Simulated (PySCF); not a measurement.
## Excited-state calculation, with input and output: C3H7NO

C3H7NO, SMILES CN(C)C=O, computed with TDDFT PBE0/def2-SVPD, vertical, gas phase, core orbitals frozen in the response (PySCF 2.14.0).

The geometry comes from this level: GFN2-xTB.

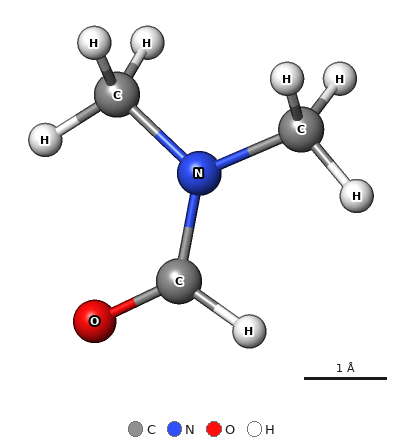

The input geometry (ball-and-stick view, seen at a tilt). Bond lengths as drawn: C–H 1.09 to 1.11 Å, C–N 1.34 to 1.44 Å and C–O 1.21 Å.

Input
```
{"job": {"kind": "uv", "xc": "PBE0", "basis": "def2-SVPD", "nstates": 6, "ntriplets": 2}, "charge": 0, "multiplicity": 1}
C      1.341292     0.136079     0.193190
N     -0.076227     0.149967    -0.045131
C     -0.762437    -1.113388     0.082493
C     -0.759911     1.260314    -0.366228
O     -1.948951     1.316076    -0.571410
H      1.749067     1.137630     0.070508
H      1.552486    -0.209676     1.209188
H      1.838697    -0.537288    -0.510749
H     -1.816938    -0.941923    -0.124981
H     -0.362959    -1.838575    -0.630263
H     -0.648964    -1.509414     1.094387
H     -0.103956     2.149512    -0.427032
```

The first line tells a small driver script what to run in PySCF; the rest is the geometry in Å.

Run on 1 CPU thread, shared host.

Launched with:
```bash
OMP_NUM_THREADS=1 python <driver script> task.json out
```

Log
```
coarse grid: 9752 points
cycle   1  E = -247.8964081799  dE =  6.732e-01  |g| = 7.748e-01  |ddm| = 4.489e+00
cycle   2  E = -247.3328394113  dE =  5.636e-01  |g| = 1.822e+00  |ddm| = 3.245e+00
cycle   3  E = -248.0205295698  dE = -6.877e-01  |g| = 1.134e-01  |ddm| = 2.609e+00
cycle   4  E = -248.0222759874  dE = -1.746e-03  |g| = 8.217e-02  |ddm| = 2.097e-01
cycle   5  E = -248.0237846877  dE = -1.509e-03  |g| = 1.722e-02  |ddm| = 8.952e-02
cycle   6  E = -248.0238457685  dE = -6.108e-05  |g| = 4.552e-03  |ddm| = 2.119e-02
cycle   7  E = -248.0238499019  dE = -4.133e-06  |g| = 9.255e-04  |ddm| = 5.261e-03
final grid: 93432 points
cycle   8  E = -248.0611669098  dE = -1.371e-05  |g| = 1.122e-02  |ddm| = 7.795e-02
cycle   9  E = -248.0610928970  dE =  7.401e-05  |g| = 2.215e-02  |ddm| = 2.860e-02
cycle  10  E = -248.0611928141  dE = -9.992e-05  |g| = 2.173e-03  |ddm| = 1.939e-02
cycle  11  E = -248.0611938558  dE = -1.042e-06  |g| = 1.336e-04  |ddm| = 2.114e-03
cycle  12  E = -248.0611938598  dE = -3.984e-09  |g| = 6.802e-05  |ddm| = 3.192e-04
cycle  13  E = -248.0611938609  dE = -1.075e-09  |g| = 1.753e-05  |ddm| = 9.619e-05
cycle  14  E = -248.0611938609  dE = -6.327e-11  |g| = 5.653e-06  |ddm| = 2.576e-05
```

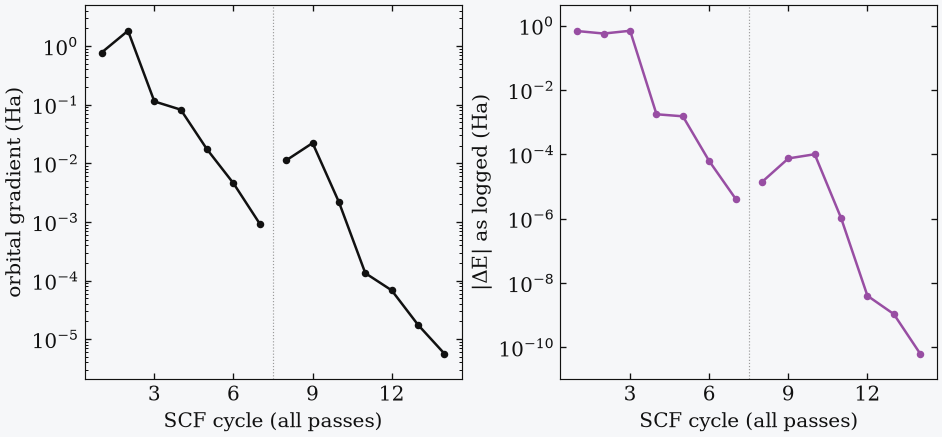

Convergence of the self-consistent field: orbital gradient and size of the energy change against the SCF cycle. The dotted line marks the change from a coarse to the final integration grid. The first 7 cycles use a coarse grid, the final grid takes over at cycle 8, and the field converges after 14 cycles in all.

```
converged SCF energy = -248.0611938609

Static polarisability (au): isotropic 50.601, principal 38.323 51.931 61.550

Singlet excitations
state   eV       nm        f      main configurations
  1   5.8211    213.0   0.00111   H-1->L+1 0.98
  2   6.5071    190.5   0.02481   H->L 0.98
  3   6.8781    180.3   0.08809   H-1->L 0.57, H->L+1 0.38
  4   7.1614    173.1   0.18159   H->L+1 0.56, H-1->L 0.40
  5   7.5261    164.7   0.00579   H->L+2 0.97
  6   7.6542    162.0   0.00283   H->L+3 0.97

Triplet excitations (Tamm-Dancoff, eV): 5.0803 5.2894
```

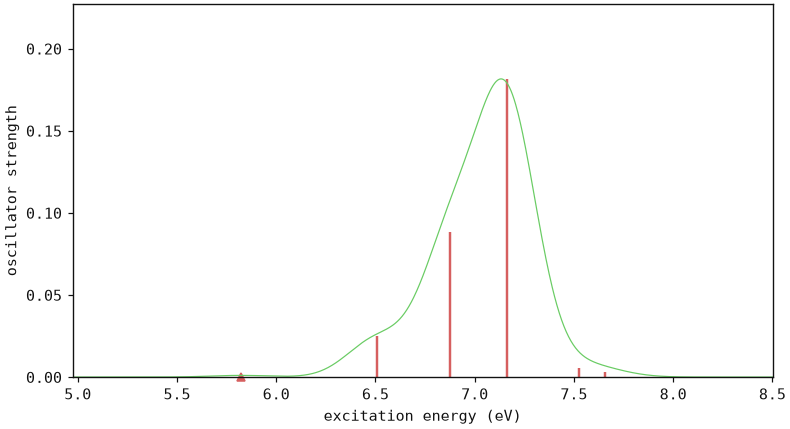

Computed excitations as sticks (degenerate states added up, dark ones marked on the axis), with a Gaussian envelope of 0.35 eV full width at half maximum, scaled to the tallest. Of the 6 states the lowest lies at 5.82 eV (f = 0.001); the strongest line is at 7.16 eV, or 173 nm (f = 0.182).

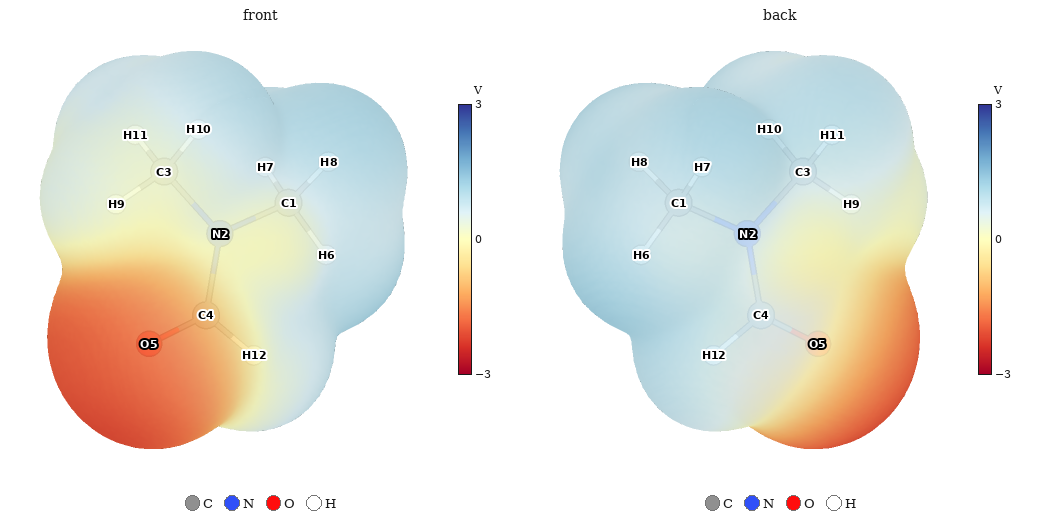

The electrostatic potential painted on the density surface at 0.002 e/bohr³, seen at a tilt and from behind; red is negative and blue positive. Its dipole moment is 4.16 D.

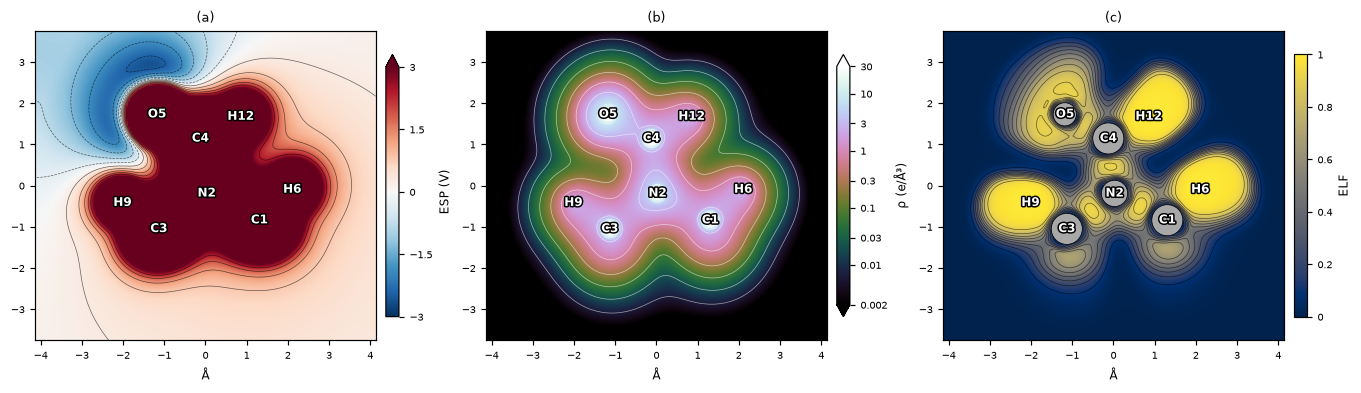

(a) molecular electrostatic potential; (b) electron density; (c) ELF on the plane of atoms N2, C3 and H9. Grey discs, where drawn, cover atomic cores. The section cuts through C, N, O and H sites. C–O (1.21 Å): ρ is about 3.3 e/Å³ halfway; the ELF peaks at about 0.90 between the atoms (a double or triple bond). C–H (1.09 Å): ρ is about 2 e/Å³ halfway; the ELF climbs to about 1 towards the hydrogen, as it does in any bond to H; a covalent bond by its length.

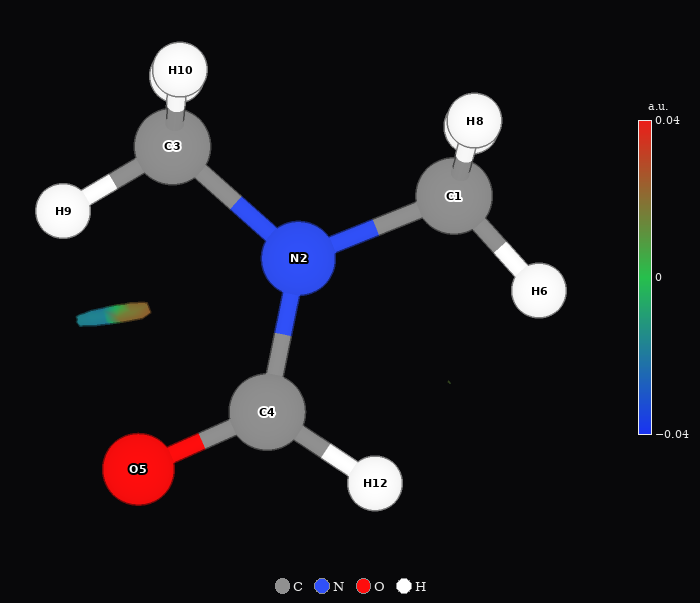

Non-covalent interaction (NCI) plot: the surface where the reduced density gradient is 0.4, for densities under 0.05 a.u., coloured by sign(λ₂)ρ; seen at a tilt.

Summary

| quantity | value |
| --- | --- |
| outcome | converged |
| total energy | −248.061194 hartree |
| HOMO | −7.21 eV |
| LUMO | 0.48 eV |
| dipole moment | 4.16 D |
| mean polarisability | 50.60 a.u. |
| lowest singlet excitation | 5.82 eV |
| wall time | 15 s |
| peak memory | 0.7 GiB |

Hardware: one thread of Arm Neoverse V1. The machine was shared with other jobs.
